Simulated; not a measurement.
# 1T-MnBr2 bilayer, AA: dipole of the cell against applied field, fitted and tested on a withheld row

System: 1T-MnBr2 bilayer, AA, 4 Br and 2 Mn in the cell. Cell as run: a = 3.820, b = 3.820, c = 27.271 Å, angles 90.0, 90.0, 120.0°, 6 atoms. From the study “1T-MnBr2 bilayer (AA) in a perpendicular field”.

Method: plane-wave DFT, PBE-D3(BJ), built-in PAW; response to a field along the normal, atoms held. The program's warnings: stability check not made and xc potential rough in thin density. Semilocal functionals give gaps that are too small, and excitons are not included. Spin-orbit coupling is left out.

Results; the value marked ? is withheld:

```
applied field (V/Å)  dipole of the cell (e·Å)
              -0.05                   -0.0322
                  0                    0.0000
               0.05                    0.0322
                0.1                         ?
                0.2                    0.1289
                0.3                    0.1935
```

Q: What dipole of the cell should the row at applied field = 0.1 V/Å hold? Fit a suitable law to the other rows.

**Law.** In a weak field the induced dipole is proportional to the field, so the points should lie on a straight line whose intercept is the permanent dipole. In symbols, p = c0 + c1 F, with dipole of the cell in e·Å.

**Fit.** Least squares on 5 rows: the means are 0.1 for F and 0.06448 for the value; the sums about the means are Sxx = 0.085 and Sxy = 0.05481. So c1 = Sxy/Sxx = 0.644824 and c0 = 0.06448 − c1 × 0.1 = -2.3529e-6.

```
applied field (V/Å)  computed       fit  computed − fit
              -0.05   -0.0322  -0.03224         0.00004
                  0    0.0000   0.00000         0.00000
               0.05    0.0322   0.03224        -0.00004
                0.2    0.1289   0.12896        -0.00006
                0.3    0.1935   0.19344         0.00006
```

The slope, 0.645 e Å²/V, is the response of the cell; times 14.40 eV Å it is a polarisability volume α of 9.29 Å³. Over the cell's area of 12.64 Å², 4πα/A = 9.23 Å, which in a slab model is d (1 − 1/ε).

**Prediction.** At applied field = 0.1 V/Å the law predicts 0.06448 e·Å. The computed value is 0.0644 e·Å, 0.00008 below the prediction (0.1 % of it). The row lies between fitted rows, so this is an interpolation. The miss is 1.8 times the rms residual of the fit, 0.00005.

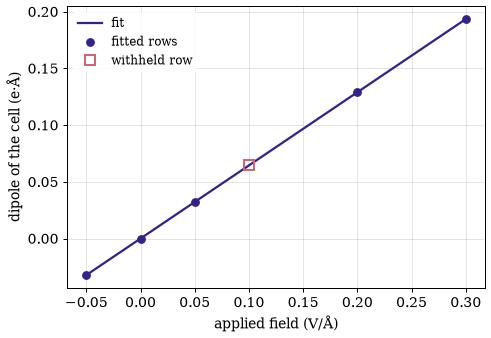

The rows, the fitted law and the withheld row.

Wall times in the study that this comes from, which may hold more runs than are used here (PBE-D3(BJ), spin-polarised, MnBr2, 6 atoms, k-mesh 18×18×1, cutoff 420 eV), all on 4 threads of Arm Neoverse V1, shared host:

| run | runs | wall time |
| --- | --- | --- |
| SCF, bands and DOS | 2 | 71 to 83 s each |
| SCF and bands | 4 | 68 to 70 s each |

[Logs are printed without paths, hosts, clocks, repeated set-up lines and the standing remarks that a program may print on its own settings, such as how far it seeks lower states.]

[Hosts, paths, dates, database ids (printed as entryN), source tags and the programs' standing remarks are cut or masked in the printed files.]

[Maps of the electrostatic potential energy from the program leave out the sawtooth potential of an applied field or a dipole correction, so their vacuum need not be flat; planar profiles and work functions include it.]
